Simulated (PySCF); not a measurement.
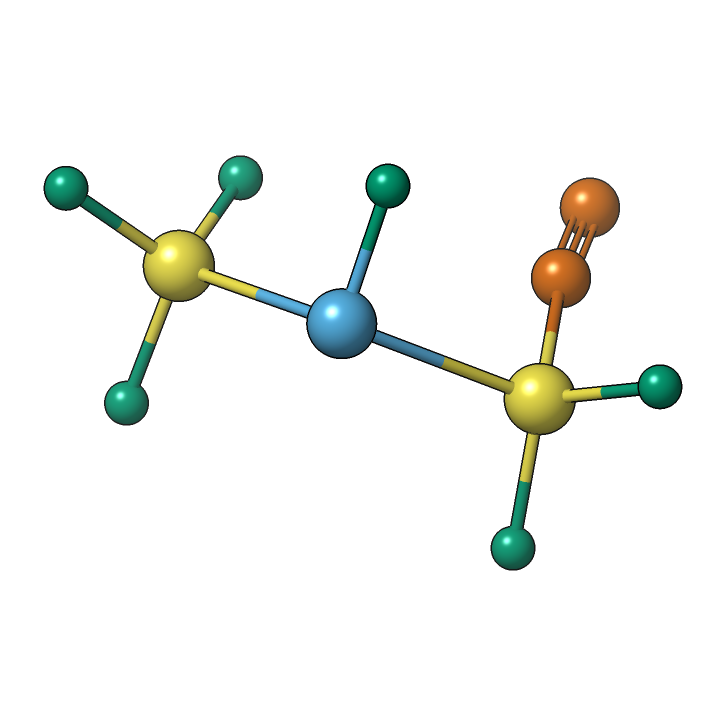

Colours: carbon orange, silicon yellow, phosphorus blue, hydrogen teal.

State: neutral, doublet. The geometry was computed by an optimisation with GFN2-xTB. No frequency run is at hand to confirm it as a minimum.

**Count the atoms of each element.**

C₂H₆PSi₂, 11 atoms: 2 carbon, 6 hydrogen, 1 phosphorus and 2 silicon.

**What is its SMILES?**

[C]#C[SiH2]P[SiH3]

The run behind this (11 atoms in its input) took 48 s (wall time) on one thread (processor not recorded).
